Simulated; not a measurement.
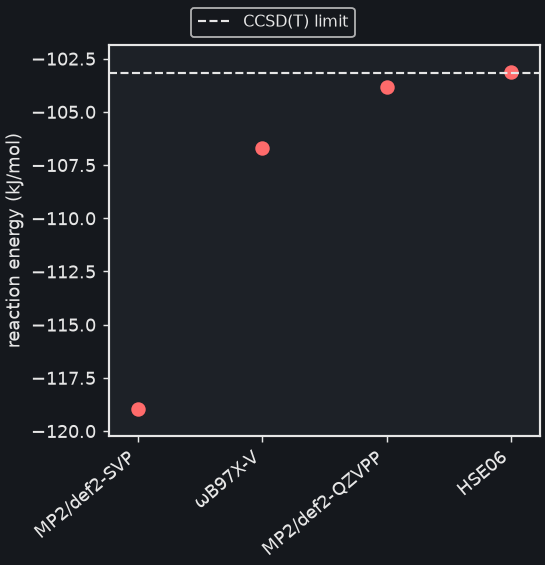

Electronic reaction energy of CH₅BBrN (NBCBr) + SiH₄O (O[SiH3]) → BSiNH₆O (NBO[SiH3]) + CH₃Br (CBr) (SMILES in brackets) at several levels (functionals in def2-TZVPP unless a basis is named), isolated molecules at PBE0-D4 triple-zeta geometries, minima by their frequencies, no zero-point or thermal terms. The line is frozen-core CCSD(T) at the basis limit (MP2 extrapolated from triple and quadruple zeta, plus CCSD(T) less MP2 in a smaller set). No dispersion term is added to HSE06. The distance of MP2/def2-SVP and MP2/def2-QZVPP to the limit includes basis error.

> Which level comes closest to the line (CCSD(T) limit), and which misses most?

Closest HSE06 (−103.1 kJ/mol), against −103.2 kJ/mol; farthest MP2/def2-SVP (−119.0 kJ/mol).

> What do zero-point energy and temperature add?

Zero-point change 1.5 kJ/mol; at 298.15 K and 1 bar the CCSD(T) limit plus thermal terms gives an enthalpy of reaction of −100.8 and a free energy of −101.4 kJ/mol (harmonic PBE0-D4 modes, ideal gas).

Caveats: no scalar relativity up to krypton; outer-core shells are correlated without core-valence functions, which makes the correlated values less sure; one conformer of each flexible molecule.
